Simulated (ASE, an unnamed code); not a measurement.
# Wall time against threads for twisted 2H-WTe2 alternating trilayer, 46.83° (171 atoms)

The cell holds 171 atoms: 57 W and 114 Te. Cell: a = 15.343 Å, b = 15.343 Å, c = 32.000 Å, α = 90.0°, β = 90.0°, γ = 120.0°. It derives from Te2W (2H-WTe2). 2H-WTe2 (a = 3.52 Å) under 2H-WTe2 (a = 3.52 Å), alternating trilayer, commensurate cell of 19 unit cells a layer, twist 46.83 deg; facing planes 3.66, 3.48 Å apart; 14 Å of vacuum; layers as built, displaced by a Gaussian of 0.01 Å. Regions: layer 1, 57 atoms (19 W and 38 Te); layer 2, 57 atoms (19 W and 38 Te); layer 3, 57 atoms (19 W and 38 Te). Vacuum lies along c.

Calculated with the unnamed code: Kohn-Sham DFT, PBE+D3(BJ), PAW (set soft_2), plane waves; cutoff 420 eV, Γ point, gaussian smearing of 0.025 eV. The same input ran on Arm Neoverse N1, host not shared.

```
threads  wall time (s)
      8          443.6
     16          229.8
     32              ?
     56          81.36
```

**Question.** Fit Amdahl's law to the rows given and interpolate to the withheld row.

Worked fit:

Amdahl's form t = a + b/n is a line in u = 1/n, with a the part that threads don't shorten.

```
  u = 1/n  v = t (s)
    0.125     443.55
   0.0625     229.75
0.0178571      81.36
```

With n = 3: mean u = 0.0684524, mean v = 251.553, Σ(u − ū)² = 0.0057929, Σ(u − ū)(v − v̄) = 19.598. Slope b = 19.598 / 0.0057929 = 3383.0; intercept a = v̄ − b ū = 19.977.

At n = 32, t = a + b/n.

Prediction at 32: 125.7 s. The run gave 124.3 s, so the fit is high by 1.4 s (1.1 % of the value).

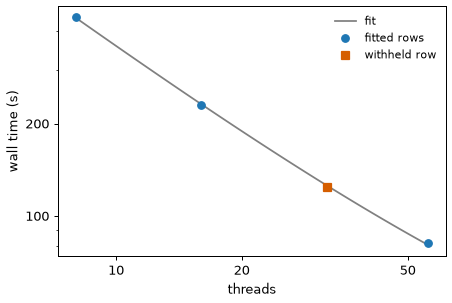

The fit, the rows that it rests on and the withheld row.

The fit puts 0.59 % of a one-thread run in the serial part. Among the rows given, the largest relative miss of the fit is at 56, by 0.97 s (1.2 %).

Limits: One timing a row.

[Logs are printed without paths, hosts, clocks, repeated set-up lines and the standing remarks that a program may print on its own settings, such as how far it seeks lower states.]

[Hosts, paths, dates, database ids (printed as entryN), source tags and the programs' standing remarks are cut or masked in the printed files.]
